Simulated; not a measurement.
# MnNiC4N4: from a guess to a relaxed structure, part 2 of 3

The task: take a trial cell of MnNiC4N4 to zero force and stress.

DFT PBE, scalar-relativistic, plane waves, PAW. Earlier steps stand in the parts before.

## (3) Final relaxation

The input, input.yaml:

```yaml
crystal:
  lattice:
    - [5.90860265, 0.0, 0.0]
    - [0.0, 5.90860265, 0.0]
    - [0.0, 0.0, 5.90860265]
  atoms:
    - { symbol: Mn, position: [0.5, 0.5, 0.5], spin: 4.18 }
    - { symbol: Ni, position: [0.0, 0.0, 0.0], spin: 1.37 }
    - { symbol: C, position: [0.18731679, 0.18731679, 0.18731679] }
    - { symbol: C, position: [0.18731679, 0.81268321, 0.81268321] }
    - { symbol: C, position: [0.81268321, 0.18731679, 0.81268321] }
    - { symbol: C, position: [0.81268321, 0.81268321, 0.18731679] }
    - { symbol: "N", position: [0.30164159, 0.30164159, 0.30164159] }
    - { symbol: "N", position: [0.30164159, 0.69835841, 0.69835841] }
    - { symbol: "N", position: [0.69835841, 0.30164159, 0.69835841] }
    - { symbol: "N", position: [0.69835841, 0.69835841, 0.30164159] }
basis:
  ecutwfc: 420
kpoints:
  mp_grid: { grid: [6, 6, 6] }
hamiltonian:
  xc: pbe
scf:
  occupations: { method: gaussian, width: 0.1 }
output:
  forces: true
  stress: true
  eigenvalues: true
  populations: true
magnetization:
  spin_polarized: true
relax:
  adjacent_minimum: "off"
  f_tol: 0.01
  max_steps: 80
  cell: { stress_tol: 0.05 }
```

The run is started by

```
> dft run input.yaml --threads 1 --pin off --max-ram 2560MiB --backend cpu --events-out ev --progress --plain --runs-dir out
```

Standard output:

```text
Warning: RAYON_NUM_THREADS=1 ignored (pool sized by the plan → 1); use --threads N
Engine: dft, aarch64-unknown-linux-gnu
Pseudopotentials: kind: paw
Pseudopotential: Mn, paw, valence charge 15, recommended cutoff 420 eV (normal), Mn.paw
Pseudopotential: Ni, paw, valence charge 18, recommended cutoff 420 eV (normal), Ni.paw
Pseudopotential: C, paw, valence charge 4, recommended cutoff 420 eV (normal), C.paw
Pseudopotential: N, paw, valence charge 5, recommended cutoff 420 eV (normal), N.paw
Functional definition: PBE
  parameter kappa = 0.804
  parameter beta = 0.06672455060314922
  exchange = pbe_x(kappa = kappa, mu = beta*pi^2/3)
  correlation = pbe_c(beta = beta)
Crystal: 10 atoms, lattice volume = 206.279 Å³
Basis set: ecut = 420 eV, 3959 PW (Γ), exchange–correlation on 80×80×80 points (8 copies of the dense FFT grid, shifted against one another)
Bands: 48, of which v1, the nominal top of the filled ones, is band 35 counted from 1 (34 counted from 0)
Symmetry: 24 space group operations
Space group: P-43m (ITA 215), of the structure as read, at distance tolerance 5.9e-5 Å
Magnetic group: BNS 215.70 (UNI 1572), of the structure as read, at distance tolerance 5.9e-5 Å
k-points: 20 of 216 (time reversal used)
Non-local potential: Mn, projectors of the file, l = 0: 3, l = 1: 2, l = 2: 3, l = 3: 1
Non-local potential: Ni, projectors of the file, l = 0: 3, l = 1: 2, l = 2: 3, l = 3: 1
Non-local potential: C, projectors of the file, l = 0: 2, l = 1: 2, l = 2: 1
Non-local potential: N, projectors of the file, l = 0: 2, l = 1: 2, l = 2: 1
PAW form: soft (Blöchl's): semilocal exchange-correlation on the pseudo side does not see the compensation charge
PAW one-centre angular grid: Mn, 590 points (default); XC on 64 Gauss nodes
PAW one-centre angular grid: Ni, 590 points (default); XC on 64 Gauss nodes
PAW one-centre angular grid: C, 110 points (default); XC on 64 Gauss nodes
PAW one-centre angular grid: N, 110 points (default); XC on 64 Gauss nodes
Initial density: superposition of atomic densities (chi_scale 0.1, normalization cell, long waves kept (reshape's long-wave potential 0.04 eV rms))
Starting moments: Σ|m| = 5.55 μB on 2 of 10 sites
Initial wavefunctions: pseudopotential atomic-orbital guess
Functional: x = pbe(κ = 0.804, μ = 0.2195149727645171), c = pbe(β = 0.06672455060314922)
SCF iter   1: F=—  HF=-12278.019741 eV  |F-HF|=—  |Δ(HF+E_count)|=         —  Δρ=6.99e-2 (↑6.99e-2 ↓4.20e-2)  dr2=1.86e1  dr2_m=1.26e0  M=7.000 μB ∫|m|=7.001 μB  β_m=0.30  ethr=3.10e-3  ⟨swp⟩=6.8  Hψ=8349  notcnv=0
Mixer restart at iter 1: flushing history
preconditioner: auto → none  [metal: Δε(μ)=0.008 eV  Ē_g=10.651 eV  σ=0.100 eV  W_gap=0.04  n_scr=32 (ndim 8)  ℏωp=18.8 eV  f_vac=0.237  D(μ)=13.47/eV (n_scr^D=146)  sad-step TF]
SCF iter   2: F=—  HF=-12276.315712 eV  |F-HF|=—  |Δ(HF+E_count)|=    1.70e0  Δρ=3.95e-2 (↑3.95e-2 ↓2.93e-2)  dr2=7.95e0  dr2_m=4.18e-1  M=6.963 μB ∫|m|=6.964 μB  β_m=0.49  ethr=3.10e-3  ⟨swp⟩=3.0  Hψ=4574  notcnv=0  defer=233
SCF iter   3: F=—  HF=-12274.377477 eV  |F-HF|=—  |Δ(HF+E_count)|=    1.94e0  Δρ=2.57e-2 (↑1.37e-2 ↓2.57e-2)  dr2=2.84e0  dr2_m=1.02e-1  M=6.586 μB ∫|m|=6.589 μB  β_m=0.46  ethr=3.10e-3  ⟨swp⟩=3.1  Hψ=3928  notcnv=0  defer=230
SCF iter   4: F=—  HF=-12274.342432 eV  |F-HF|=—  |Δ(HF+E_count)|=   3.50e-2  Δρ=1.96e-2 (↑1.49e-2 ↓1.96e-2)  dr2=1.90e0  dr2_m=1.87e-2  M=7.000 μB ∫|m|=7.003 μB  β_m=0.38  ethr=3.10e-3  ⟨swp⟩=3.0  Hψ=3874  notcnv=0  defer=230
SCF iter   5: F=—  HF=-12274.132333 eV  |F-HF|=—  |Δ(HF+E_count)|=   2.10e-1  Δρ=8.11e-3 (↑8.11e-3 ↓7.78e-3)  dr2=3.52e-1  dr2_m=7.30e-3  M=6.833 μB ∫|m|=6.837 μB  β_m=0.34  ethr=2.75e-3  ⟨swp⟩=2.5  Hψ=2598  notcnv=0  defer=230
SCF iter   6: F=—  HF=-12274.080570 eV  |F-HF|=—  |Δ(HF+E_count)|=   5.18e-2  Δρ=3.53e-3 (↑2.80e-3 ↓3.53e-3)  dr2=4.79e-2  dr2_m=2.11e-3  M=6.860 μB ∫|m|=6.864 μB  β_m=0.39  ethr=5.10e-4  ⟨swp⟩=2.0  Hψ=3014  notcnv=0  defer=230
SCF iter   7: F=—  HF=-12274.077558 eV  |F-HF|=—  |Δ(HF+E_count)|=         —  Δρ=1.52e-3 (↑1.15e-3 ↓1.52e-3)  dr2=6.10e-3  dr2_m=1.57e-3  M=6.879 μB ∫|m|=6.883 μB  β_m=0.39  ethr=6.94e-5  ⟨swp⟩=2.5  Hψ=3263  notcnv=0  defer=230
Mixer restart at iter 7: flushing history
SCF iter   8: F=—  HF=-12274.081430 eV  |F-HF|=—  |Δ(HF+E_count)|=   3.87e-3  Δρ=2.49e-3 (↑2.34e-3 ↓2.49e-3)  dr2=3.18e-2  dr2_m=5.53e-3  M=6.745 μB ∫|m|=6.750 μB  β_m=0.21  ethr=8.84e-6  ⟨swp⟩=2.0  Hψ=3109  notcnv=0  defer=230  recentre
SCF iter   9: F=—  HF=-12274.080623 eV  |F-HF|=—  |Δ(HF+E_count)|=   8.06e-4  Δρ=1.37e-3 (↑9.05e-4 ↓1.37e-3)  dr2=4.40e-3  dr2_m=1.26e-3  M=6.877 μB ∫|m|=6.881 μB  β_m=0.06  ethr=8.84e-6  ⟨swp⟩=2.0  Hψ=2924  notcnv=0  defer=230
SCF iter  10: F=—  HF=-12274.081346 eV  |F-HF|=—  |Δ(HF+E_count)|=   7.23e-4  Δρ=6.79e-4 (↑5.69e-4 ↓6.79e-4)  dr2=7.03e-4  dr2_m=3.92e-4  M=6.855 μB ∫|m|=6.859 μB  β_m=0.17  ethr=6.38e-6  ⟨swp⟩=1.0  Hψ=2008  notcnv=0  defer=230
SCF iter  11: F=—  HF=-12274.084339 eV  |F-HF|=—  |Δ(HF+E_count)|=   2.99e-3  Δρ=2.95e-4 (↑2.59e-4 ↓2.95e-4)  dr2=3.64e-5  dr2_m=1.29e-4  M=6.859 μB ∫|m|=6.864 μB  β_m=0.31  ethr=1.02e-6  ⟨swp⟩=2.0  Hψ=3265  notcnv=0  defer=230
SCF iter  12: F=—  HF=-12274.084550 eV  |F-HF|=—  |Δ(HF+E_count)|=   2.11e-4  Δρ=2.23e-4 (↑1.65e-4 ↓2.23e-4)  dr2=9.59e-5  dr2_m=5.73e-5  M=6.869 μB ∫|m|=6.874 μB  β_m=0.40  ethr=5.27e-8  ⟨swp⟩=3.5  Hψ=4065  notcnv=0  defer=230
SCF iter  13: F=—  HF=-12274.084698 eV  |F-HF|=—  |Δ(HF+E_count)|=   1.48e-4  Δρ=6.71e-5 (↑5.44e-5 ↓6.71e-5)  dr2=7.48e-6  dr2_m=5.84e-6  M=6.866 μB ∫|m|=6.871 μB  β_m=0.55  ethr=5.27e-8  ⟨swp⟩=2.6  Hψ=2770  notcnv=0  defer=230
SCF iter  14: F=—  HF=-12275.990844 eV  |F-HF|=—  |Δ(HF+E_count)|=         —  Δρ=8.93e-2 (↑8.89e-2 ↓8.93e-2)  dr2=1.03e-1  dr2_m=1.50e1  M=3.000 μB ∫|m|=5.988 μB  β_m=1.00  ethr=1.08e-8  ⟨swp⟩=2.1  Hψ=2734  notcnv=0  defer=230
Mixer restart at iter 14: flushing history
SCF iter  15: F=—  HF=-12274.571587 eV  |F-HF|=—  |Δ(HF+E_count)|=    1.42e0  Δρ=1.85e-2 (↑1.85e-2 ↓5.24e-3)  dr2=1.31e0  dr2_m=1.65e-1  M=3.000 μB ∫|m|=6.316 μB  β_m=0.55  ethr=7.25e-5  ⟨swp⟩=3.9  Hψ=4842  notcnv=0  defer=230
SCF iter  16: F=—  HF=-12274.938340 eV  |F-HF|=—  |Δ(HF+E_count)|=   3.67e-1  Δρ=5.31e-2 (↑5.31e-2 ↓1.12e-2)  dr2=1.04e1  dr2_m=9.98e-1  M=3.000 μB ∫|m|=5.181 μB  β_m=0.30  ethr=7.25e-5  ⟨swp⟩=4.0  Hψ=5393  notcnv=0  defer=231  recentre
SCF iter  17: F=—  HF=-12274.421362 eV  |F-HF|=—  |Δ(HF+E_count)|=   5.17e-1  Δρ=9.64e-3 (↑9.64e-3 ↓1.29e-3)  dr2=2.20e-1  dr2_m=4.85e-2  M=3.000 μB ∫|m|=6.234 μB  β_m=0.28  ethr=7.25e-5  ⟨swp⟩=3.7  Hψ=5229  notcnv=0  defer=230
SCF iter  18: F=—  HF=-12274.396716 eV  |F-HF|=—  |Δ(HF+E_count)|=   2.46e-2  Δρ=3.57e-3 (↑3.57e-3 ↓2.00e-3)  dr2=1.04e-2  dr2_m=1.42e-2  M=3.000 μB ∫|m|=6.176 μB  β_m=0.64  ethr=7.25e-5  ⟨swp⟩=2.0  Hψ=3057  notcnv=0  defer=230
SCF iter  19: F=—  HF=-12274.398494 eV  |F-HF|=—  |Δ(HF+E_count)|=   1.78e-3  Δρ=2.09e-3 (↑2.09e-3 ↓1.55e-3)  dr2=2.49e-2  dr2_m=3.38e-4  M=3.000 μB ∫|m|=6.180 μB  β_m=0.53  ethr=1.51e-5  ⟨swp⟩=2.0  Hψ=3382  notcnv=0  defer=230
SCF iter  20: F=—  HF=-12274.396074 eV  |F-HF|=—  |Δ(HF+E_count)|=   2.42e-3  Δρ=2.51e-3 (↑2.51e-3 ↓8.28e-4)  dr2=1.33e-2  dr2_m=5.03e-3  M=3.000 μB ∫|m|=6.159 μB  β_m=0.46  ethr=1.51e-5  ⟨swp⟩=2.0  Hψ=3334  notcnv=0  defer=230
SCF iter  21: F=—  HF=-12274.394763 eV  |F-HF|=—  |Δ(HF+E_count)|=   1.31e-3  Δρ=1.12e-3 (↑1.12e-3 ↓2.73e-4)  dr2=2.37e-3  dr2_m=8.99e-4  M=3.000 μB ∫|m|=6.168 μB  β_m=0.67  ethr=1.51e-5  ⟨swp⟩=1.0  Hψ=2120  notcnv=0  defer=230
SCF iter  22: F=—  HF=-12274.394563 eV  |F-HF|=—  |Δ(HF+E_count)|=   2.00e-4  Δρ=3.76e-4 (↑3.76e-4 ↓1.13e-4)  dr2=2.32e-4  dr2_m=1.11e-4  M=3.000 μB ∫|m|=6.173 μB  β_m=0.74  ethr=3.43e-6  ⟨swp⟩=1.0  Hψ=1976  notcnv=0  defer=230
SCF iter  23: F=—  HF=-12274.394551 eV  |F-HF|=—  |Δ(HF+E_count)|=   1.18e-5  Δρ=1.95e-4 (↑1.95e-4 ↓5.64e-5)  dr2=5.92e-5  dr2_m=2.92e-5  M=3.000 μB ∫|m|=6.174 μB  β_m=0.87  ethr=3.36e-7  ⟨swp⟩=1.2  Hψ=1991  notcnv=0  defer=230
SCF iter  24: F=—  HF=-12274.394549 eV  |F-HF|=—  |Δ(HF+E_count)|=   2.70e-6  Δρ=2.59e-5 (↑2.59e-5 ↓4.88e-6)  dr2=2.16e-6  dr2_m=2.49e-7  M=3.000 μB ∫|m|=6.175 μB  β_m=0.87  ethr=8.58e-8  ⟨swp⟩=2.2  Hψ=2390  notcnv=0  defer=230
SCF iter  25: F=—  HF=-12274.394549 eV  |F-HF|=—  |Δ(HF+E_count)|=   1.39e-7  Δρ=4.18e-6 (↑4.11e-6 ↓4.18e-6)  dr2=9.73e-8  dr2_m=7.08e-9  M=3.000 μB ∫|m|=6.175 μB  β_m=0.72  ethr=3.12e-9  ⟨swp⟩=2.0  Hψ=2709  notcnv=0  defer=230
SCF iter  26: F=-12274.394549 eV  HF=-12274.394549 eV  |F-HF|=9.45e-8  |Δ(HF+E_count)|=   4.32e-9  Δρ=5.13e-6 (↑5.13e-6 ↓2.21e-6)  dr2=9.82e-8  dr2_m=7.74e-9  M=3.000 μB ∫|m|=6.175 μB  ethr=1.41e-10  ⟨swp⟩=11.6  Hψ=10453  notcnv=0
SCF 1 converged in 26 iterations: F = -12274.394549 eV  dr2 = 9.82e-8
relax step   1: F+E_penalty+E_count = -12274.39454874 eV  Δ(F+E_penalty+E_count) = +0.000e0 eV  max|allowed force component| = 4.479e-1 eV/Å  Δτ_max = 0.0000 Å  P = -0.669 GPa  Ω = 206.279 Å³  (26 SCF iters, dr2 threshold 1.00e-7 eV, accepted)
[... from here on, the SCF cycles and remarks between the steps are left out ...]
relax step   2: F+E_penalty+E_count = -12274.43165544 eV  Δ(F+E_penalty+E_count) = -3.711e-2 eV  max|allowed force component| = 2.025e-1 eV/Å  Δτ_max = 0.0115 Å  P = -0.707 GPa  Ω = 203.685 Å³  energy of the carried Pulay correction = +4.718e-3 eV  (11 SCF iters, dr2 threshold 1.00e-6 eV, accepted)
relax step   3: F+E_penalty+E_count = -12274.46736027 eV  Δ(F+E_penalty+E_count) = -3.570e-2 eV  max|allowed force component| = 8.790e-2 eV/Å  Δτ_max = 0.0177 Å  P = +0.220 GPa  Ω = 197.221 Å³  energy of the carried Pulay correction = +1.674e-2 eV  (12 SCF iters, dr2 threshold 1.00e-6 eV, accepted)
relax step   4: F+E_penalty+E_count = -12274.46727375 eV  Δ(F+E_penalty+E_count) = +8.652e-5 eV  max|allowed force component| = 2.319e-2 eV/Å  Δτ_max = 0.0039 Å  P = -0.021 GPa  Ω = 197.560 Å³  energy of the carried Pulay correction = +1.610e-2 eV  (10 SCF iters, dr2 threshold 4.83e-7 eV, accepted)
relax step   5: F+E_penalty+E_count = -12274.46725140 eV  Δ(F+E_penalty+E_count) = +2.235e-5 eV  max|allowed force component| = 1.056e-3 eV/Å  Δτ_max = 0.0014 Å  P = -0.005 GPa  Ω = 197.610 Å³  energy of the carried Pulay correction = +1.601e-2 eV  (9 SCF iters, dr2 threshold 3.36e-8 eV, accepted)
relax step   6: F+E_penalty+E_count = -12274.45420797 eV  Δ(F+E_penalty+E_count) = +1.304e-2 eV  max|allowed force component| = 2.822e-4 eV/Å  Δτ_max = 0.0000 Å  P = -0.109 GPa  Ω = 197.610 Å³  stress off target by 1.09e-1 GPa  SCF on the basis re-selected at this cell (its energy is not comparable with the rows above)  (10 SCF iters)
relax step   7: F+E_penalty+E_count = -12274.45546613 eV  Δ(F+E_penalty+E_count) = -1.258e-3 eV  max|allowed force component| = 5.847e-4 eV/Å  Δτ_max = 0.0008 Å  P = -0.002 GPa  Ω = 197.040 Å³  energy of the carried Pulay correction = +1.062e-3 eV  (11 SCF iters, dr2 threshold 3.00e-8 eV, accepted)
relax step   8: F+E_penalty+E_count = -12274.45448385 eV  Δ(F+E_penalty+E_count) = +9.823e-4 eV  max|allowed force component| = 5.335e-4 eV/Å  Δτ_max = 0.0000 Å  P = -0.007 GPa  Ω = 197.040 Å³  stress off target by 6.76e-3 GPa  SCF on the basis re-selected at this cell (its energy is not comparable with the rows above)  (8 SCF iters)
basis re-selected at this cell: Δ(F+E_penalty+E_count) = +9.823e-4 eV, ΔP = -0.004 GPa vs the last step (what re-selecting the basis moved, of the pressure what is left beyond the Pulay correction that the steps carried, after the strain that the cell walked since its last selection, with what the two solves' SCF thresholds leave and, on support functions, any second-order correction that the steps lacked; it is no measure of the basis error at this ecutwfc). This SCF's stress stands 6.76e-3 GPa from its target on what of the cell is left free (relax.cell.stress_tol is 5.00e-2 GPa) and its largest allowed force component is 5.33e-4 eV/Å (relax.f_tol is 1.00e-2 eV/Å): within both
SCF converged after 8 iterations
Magnetization: 3.0000 μB (36.0000 up, 33.0000 down)
Absolute magnetization: 5.9316 μB (∫|ρ↑−ρ↓|, with the PAW one-centre terms)
Spin contamination: 1.4887 ħ² per cell (⟨S²⟩ above its minimum at these occupations)
Per-site moments (μB) at R_I (Å): [(3.493148614804608, 0.8133330991741183), (-0.9492541418933498, 0.7800710066311449), (0.011234808898104935, 0.48536519837465664), (0.011234808898104985, 0.4853651983746562), (0.011234808898104999, 0.4853651983746562), (0.011234808898104989, 0.4853651983746562), (-0.028490365502390855, 0.48536519837465664), (-0.02849036550239077, 0.4853651983746562), (-0.028490365502390782, 0.4853651983746562), (-0.02849036550239075, 0.4853651983746562)]
Free energy (F): -12274.454484 eV
Harris-Foulkes:  -12274.454484 eV  (|F-HF|=7.64e-11)
Internal energy: -12274.412970 eV  (E = F + TS)
E sigma→0 (E₀):  -12274.433727 eV
Entropy (-TS):   -0.041514 eV (-4.151 meV/atom)
Fermi energy:    0.946731 eV
--- Per-component energies (eV) ---
  E_band       = -1288.093340
  E_kinetic    = 1425.628152
  E_local      = -11782.653867  (includes V_loc(G=0)·N_el)
  E_nonlocal   = 1176.241502
  E_hartree    = 4789.641988
  E_xc         = -613.869856
  E_vxc        = -774.188058  (∫ρ·V_xc dr)
  E_paw        = -3829.161761  (= ΣΔE_a)
  E_vpaw       = -912.406422  (= ΣTr[D̂ρ^β])
  E_aug_tail   = 0.000851  (compensation charges beyond the density's cutoff)
  E_ewald      = -3440.239979
  E_smearing   = -0.041514  (= −TS)
  E_closure    = 0.000000  (closes the sum)
  Σ components = -12274.454484   (vs F -12274.454484, Δ=0.00e0)
--- Forces (eV/Å), atoms counted from 1 ---
  atom   1  Mn     0.00000000    -0.00000000    -0.00000000
  atom   2  Ni     0.00000000    -0.00000000    -0.00000000
  atom   3  C      0.00031800     0.00031800     0.00031800
  atom   4  C      0.00031800    -0.00031800    -0.00031800
  atom   5  C     -0.00031800     0.00031800    -0.00031800
  atom   6  C     -0.00031800    -0.00031800     0.00031800
  atom   7  N     -0.00053346    -0.00053346    -0.00053346
  atom   8  N     -0.00053346     0.00053346     0.00053346
  atom   9  N      0.00053346    -0.00053346     0.00053346
  atom  10  N      0.00053346     0.00053346    -0.00053346
  max |Σ_I F_I| component: 6.14e-17 eV/Å
--- Stress (GPa, compression-positive) ---
       -0.006756      -0.000000      -0.000000
       -0.000000      -0.006756       0.000000
       -0.000000       0.000000      -0.006756
  P = ⅓ Tr σ = -0.0068 GPa (-0.068 kbar)
--- Band table (eV; the first three rows and the last of 40) ---
  k-point 0 ↑: bands = ["-102.2503", "-80.4272", "-62.6278", "-62.6278", "-62.6278", "-49.1514", "-49.1514", "-49.1514", "-16.5246", "-16.3867", "-16.3867", "-16.3867", "-7.2032", "-6.2071", "-6.2071", "-6.2071", "-5.0065", "-3.6455", "-3.6455", "-3.6455", "-3.5529", "-3.5529", "-2.7488", "-2.7488", "-2.7488", "-2.3245", "-2.3245", "-2.3245", "-1.4055", "-1.4055", "-0.2484", "-0.2484", "0.0285", "0.0285", "0.0285", "0.7885", "0.7885", "0.7885", "5.3509", "5.3509", "5.3509", "5.8267", "5.8267", "6.3759", "6.6174", "6.6174", "6.6174", "10.1556"]
[... 3 lines left out ...]
--- Relaxed structure (6 steps of the walk, 6 accepted, 2 SCFs on fresh bases) ---
  F+E_penalty+E_count = -12274.45448385 eV   max|allowed force component| = 5.335e-4 eV/Å   (the final SCF, on the basis selected at the relaxed cell)
  cell:  # Å, volume = 197.0403 Å³
    - [5.819044932612886, -6.314442187457108e-34, -4.0926006158308426e-33]
    - [-2.4675977412461455e-34, 5.819044932612886, 7.109891894021579e-33]
    - [-3.57901929732758e-33, 7.109891894021579e-33, 5.819044932612886]
  atoms:
    - { symbol: Mn, position: [0.5, 0.5, 0.5] }
    - { symbol: Ni, position: [9.54176753944467e-20, 1.8349552960470566e-21, 3.394667297687009e-20] }
    - { symbol: C, position: [0.1876280848150404, 0.1876280848150404, 0.1876280848150404] }
    - { symbol: C, position: [0.1876280848150404, 0.8123719151849595, 0.8123719151849595] }
    - { symbol: C, position: [0.8123719151849595, 0.1876280848150404, 0.8123719151849595] }
    - { symbol: C, position: [0.8123719151849595, 0.8123719151849595, 0.1876280848150404] }
    - { symbol: N, position: [0.30437148616282356, 0.30437148616282356, 0.30437148616282356] }
    - { symbol: N, position: [0.30437148616282356, 0.6956285138371765, 0.6956285138371765] }
    - { symbol: N, position: [0.6956285138371765, 0.30437148616282356, 0.6956285138371765] }
    - { symbol: N, position: [0.6956285138371765, 0.6956285138371765, 0.30437148616282356] }
--- Löwdin populations: 10 sites ---
  site symbol       q [e]    m [muB]
     0     Mn     13.7046     4.1021
     1     Ni     17.0133    -0.9777
     2      C      4.1034     0.0007
     3      C      4.1034     0.0007
     4      C      4.1034     0.0007
     5      C      4.1034     0.0007
     6      N      5.3127    -0.0366
     7      N      5.3127    -0.0366
     8      N      5.3127    -0.0366
     9      N      5.3127    -0.0366
  spilling = 0.008950 (of n_electrons = 69.000000)
```

Wall time 6.7 min (1 thread of Arm Neoverse V2, shared host); peak memory 0.73 GiB.

The steps of the relaxation:

```csv
step,energy from step 1 (eV/cell),largest force component (eV/Å),pressure (GPa),volume (Å³)
1,0.0000,0.4479,-0.67,206.28
2,-0.0371,0.2025,-0.71,203.69
3,-0.0728,0.0879,0.22,197.22
4,-0.0727,0.0232,-0.02,197.56
5,-0.0727,0.0011,0.00,197.61
6,-0.0597,0.0003,-0.11,197.61
7,-0.0609,0.0006,0.00,197.04
8,-0.0599,0.0005,-0.01,197.04
```

Step 1 is the start. Steps 6, 8 each repeat the geometry before them on a plane-wave basis chosen anew, so the energy can jump there without any move.

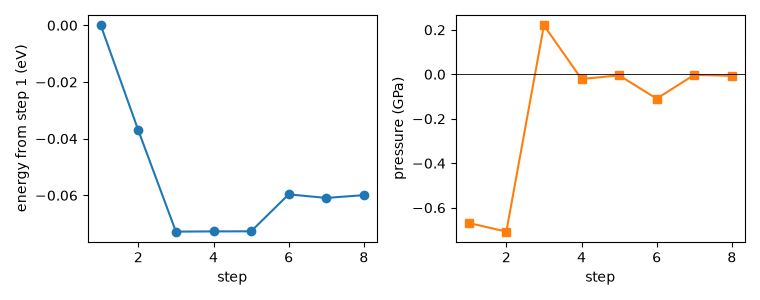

Energy and pressure along the relaxation.

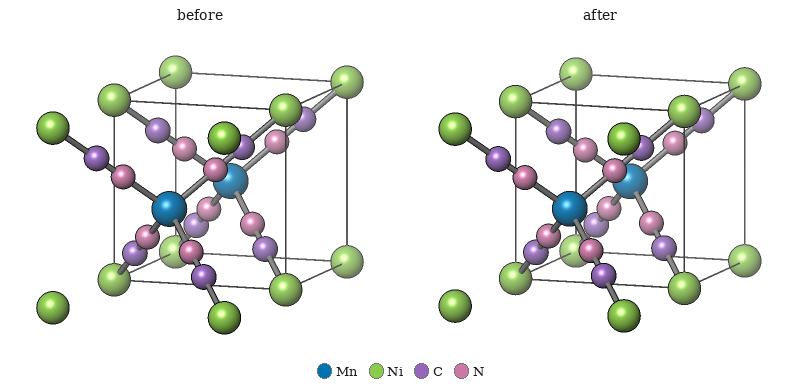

The structure before (left) and after (right) the relaxation, drawn at the same scale.

|  | before | after | change |
| --- | --- | --- | --- |
| a (Å) | 5.909 | 5.819 | -1.5 % |
| b (Å) | 5.909 | 5.819 | -1.5 % |
| c (Å) | 5.909 | 5.819 | -1.5 % |
| volume (Å³/atom) | 20.63 | 19.70 | -4.5 % |
| shortest distance (Å) | 1.170 | 1.177 | +0.6 % |
| space group (0.01 Å) | P-43m | P-43m | same |

The run keeps the 24 symmetry operations of the start, so it could not have lowered the symmetry.

By site:

```tsv
atom	moment in the atom's sphere (μB)	Löwdin electrons
Mn1	3.49	13.70
Ni2	-0.95	17.01
C3	0.01	4.10
C4	0.01	4.10
C5	0.01	4.10
C6	0.01	4.10
N7	-0.03	5.31
N8	-0.03	5.31
N9	-0.03	5.31
N10	-0.03	5.31
```

The Löwdin counts miss 0.62 of the 69 electrons, which the atomic orbitals do not span, so they are no charges.

(Continued in part 3 of 3.)
